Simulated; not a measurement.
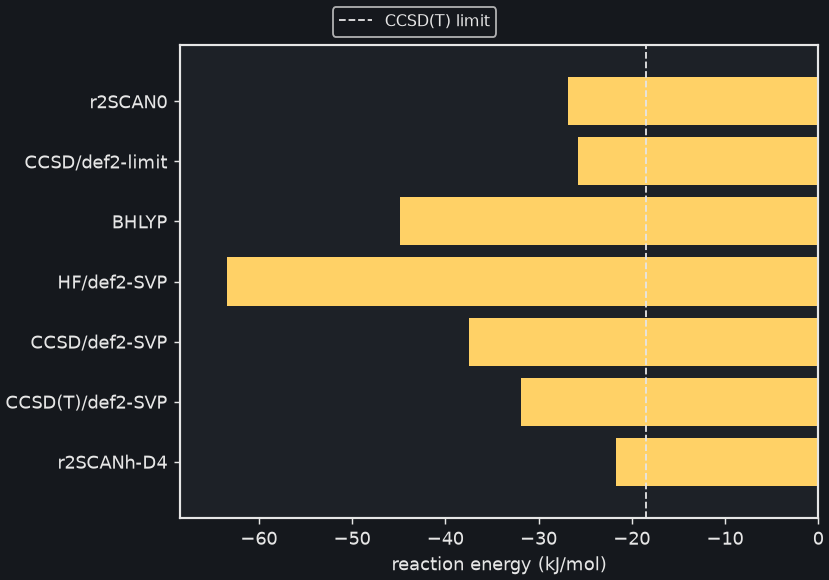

Electronic reaction energy of CH₄FGaS ([F][GaH][CH2]S) + H₂ ([H][H]) → CH₄S (CS) + GaH₂F ([F][GaH2]) (SMILES in brackets) at several levels (functionals in def2-TZVPP unless a basis is named), isolated molecules at PBE0-D4 triple-zeta geometries, minima by their frequencies, no zero-point or thermal terms. The line is frozen-core CCSD(T) at the basis limit (MP2 extrapolated from triple and quadruple zeta, plus CCSD(T) less MP2 in a smaller set). No dispersion term is added to r2SCAN0 and BHLYP. The distance of HF/def2-SVP, CCSD/def2-SVP and CCSD(T)/def2-SVP to the limit includes basis error. The limit lies 4.2 kJ/mol from CCSD(T)/def2-TZVPP, so the line itself is uncertain by a part of that.

**What range do the values span, the line included?**

From −63.4 kJ/mol (HF/def2-SVP) to −18.5 kJ/mol (CCSD(T) limit).

**Give the values.**

| level | kJ/mol | less CCSD(T) limit |
| --- | --- | --- |
| r2SCAN0 | −26.8 | −8.3 |
| CCSD/def2-limit | −25.8 | −7.2 |
| BHLYP | −44.9 | −26.3 |
| HF/def2-SVP | −63.4 | −44.9 |
| CCSD/def2-SVP | −37.4 | −18.9 |
| CCSD(T)/def2-SVP | −31.9 | −13.4 |
| r2SCANh-D4 | −21.7 | −3.1 |
| CCSD(T) limit | −18.5 | 0.0 |

Caveats: no scalar relativity up to krypton; outer-core shells are correlated without core-valence functions, which makes the correlated values less sure; one conformer of each flexible molecule.
